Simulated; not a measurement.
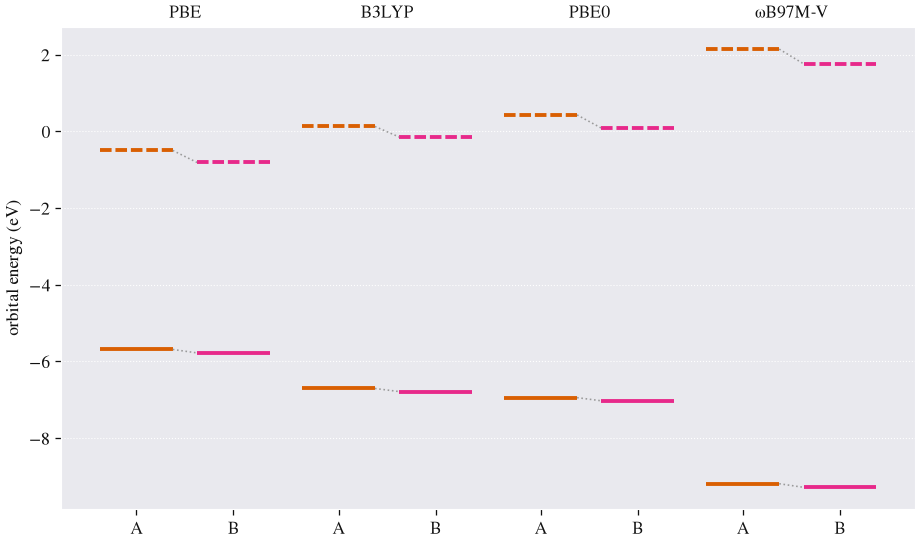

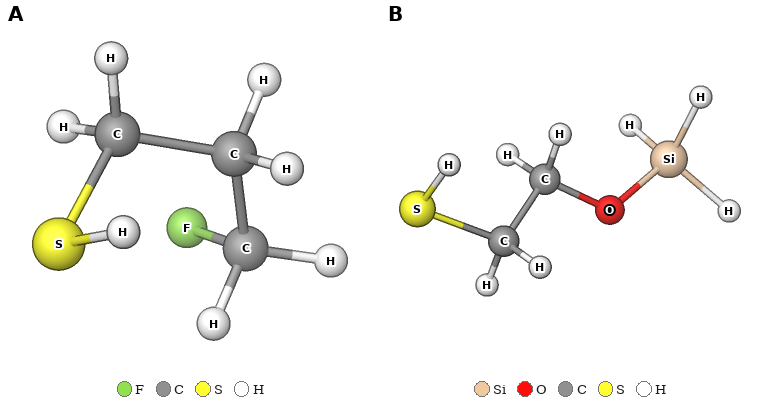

One change: A, C₃H₇FS (SMILES FCCCS), becomes B, C₂H₈OSSi (SMILES [SiH3]OCCS). CH₂F (bound through C) on C is replaced by SiH₃O (bound through O). HOMO (solid) and LUMO (dashed) computed in def2-TZVPP at PBE0-D4/def2-TZVP geometries, both minima by their frequencies, gas phase. Empty levels above zero depend strongly on the basis.

What does the change do to HOMO and LUMO?

Answer. PBE: the HOMO falls by 0.09 eV, the LUMO falls by 0.31 eV, and the separation goes from 5.19 to 4.97 eV. B3LYP: the HOMO falls by 0.08 eV, the LUMO falls by 0.28 eV, and the separation goes from 6.83 to 6.64 eV. PBE0: the HOMO falls by 0.08 eV, the LUMO falls by 0.34 eV, and the separation goes from 7.37 to 7.11 eV. ωB97M-V: the HOMO falls by 0.09 eV, the LUMO falls by 0.38 eV, and the separation goes from 11.33 to 11.04 eV.

Do the functionals agree on the effect?

Answer. They agree on the direction for both levels; the HOMO shift lies between −0.09 and −0.08 eV and the LUMO shift between −0.38 and −0.28 eV, while the separations themselves differ by up to 6.1 eV between functionals.

Note: one conformer of each flexible molecule.
